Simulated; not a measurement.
K2MnZnC6N6

K2MnZnC6N6, 64 atoms, a = 10.47 Å, b = 10.47 Å, c = 10.47 Å, α = 90.00°, β = 90.00°, γ = 90.00°.

Space group Fm-3m; a structure generated by program, which may or may not match a known phase; spin-polarised.

Computed with DFT PBE, scalar-relativistic, plane waves, PAW.

Question: What can the converged valence pseudo-density, electron localisation function and spin density tell about the bonding?

Answer: C–N (1.18 Å): the density is about 3.4 e/Å³ at the midpoint; the ELF peaks at about 0.85 between the atoms.
Mn–C (1.92 Å): ρ at the midpoint is about 0.8 e/Å³; the ELF peaks at about 0.95 in the valence shell of C, 0.6 Å from its nucleus, and is about 0.30 at the midpoint.
Zn–N (2.14 Å): ρ at the midpoint is about 0.43 e/Å³; the ELF peaks at about 0.90 in the valence shell of N, 0.7 Å from its nucleus, and is about 0.20 at the midpoint: no localised pair shows between them.
K–N (3.73 Å): ρ at the midpoint is about 0.02 e/Å³; the ELF is about 0 at the midpoint; no localised pair shows between them.
The largest spin moments sit on Mn: +0.8 μB (×4) in one cell of 64 atoms: parallel main moments, as they must be, since the calculation's own cell holds one magnetic site. The cell of the calculation (16 atoms) carries 1.0 μB of net spin moment.

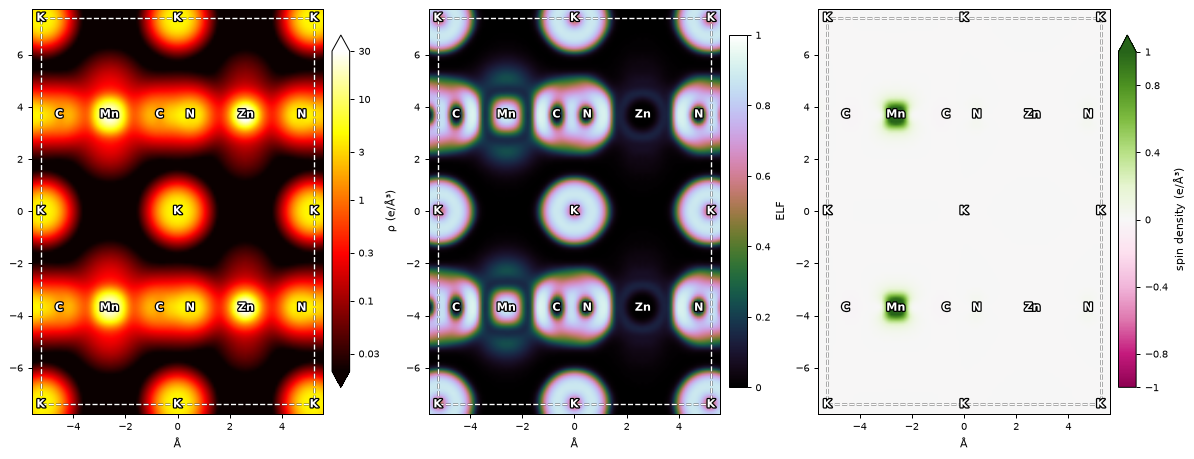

Computed valence pseudo-density, electron localisation function and spin density on the (101) plane of the conventional cell, in this order. 

The density is the valence pseudo-density of a PAW calculation; it isn't the true density close to the nuclei.

The PBE cell relaxation behind this (16 atoms in its input) took 3.4 min of wall time on one thread of AMD EPYC 7R13 (Zen 3), with a peak memory of 0.98 GiB. Command: `dft run input.yaml --threads 1 --pin off --max-ram 2560MiB --backend cpu --events-out ev --progress --plain --runs-dir out`. The host was shared, so the time is rough. The program was a development build.
